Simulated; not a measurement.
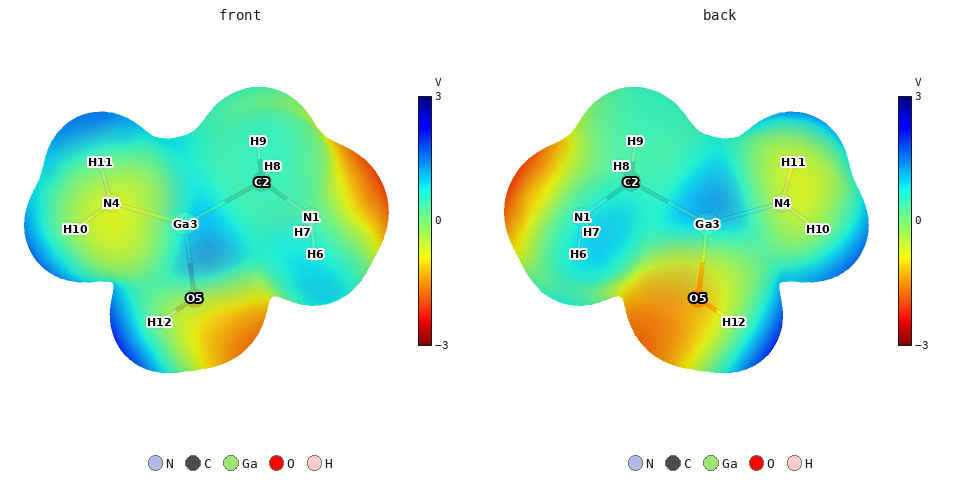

*CH$_{7}$GaN$_{2}$O. The electrostatic potential painted on the density surface at 0.002 e/bohr³, seen from the front and from behind; red is negative and blue positive.*

All numbers below come from RKS r2SCAN/def2-SVP.

```yaml
atoms:
  - { symbol: N, position_ang: [-1.8380, 0.9525, 0.9628] }
  - { symbol: C, position_ang: [-1.0831, -0.2979, 0.8586] }
  - { symbol: Ga, position_ang: [0.5245, -0.1760, -0.2938] }
  - { symbol: N, position_ang: [1.7922, -1.3766, -0.8002] }
  - { symbol: O, position_ang: [0.7065, 1.4960, -0.9415] }
  - { symbol: H, position_ang: [-1.2232, 1.6945, 1.3004] }
  - { symbol: H, position_ang: [-2.1107, 1.2648, 0.0298] }
  - { symbol: H, position_ang: [-0.7874, -0.6297, 1.8694] }
  - { symbol: H, position_ang: [-1.7486, -1.0960, 0.4856] }
  - { symbol: H, position_ang: [2.5736, -1.1717, -1.4139] }
  - { symbol: H, position_ang: [1.7962, -2.3496, -0.5155] }
  - { symbol: H, position_ang: [1.4750, 1.6346, -1.5077] }
```

### Where is the surface potential most negative and most positive?

The most negative region (about −2.0 V) lies over N1, the most positive (about +1.9 V) over H12. N1 is a likely acceptor of a hydrogen bond.

Run time: the r2SCAN/def2-SVP relaxation behind this (12 atoms in its input) took 3 min of wall time on 2 threads of Arm Neoverse V1, with a peak memory of 0.2 GiB. The command was `dft run input.yaml --threads 2 --pin off --max-ram 3072MiB --backend cpu --events-out ev --progress --plain --runs-dir out`. The host was shared, so the time is rough. The program was a development build.
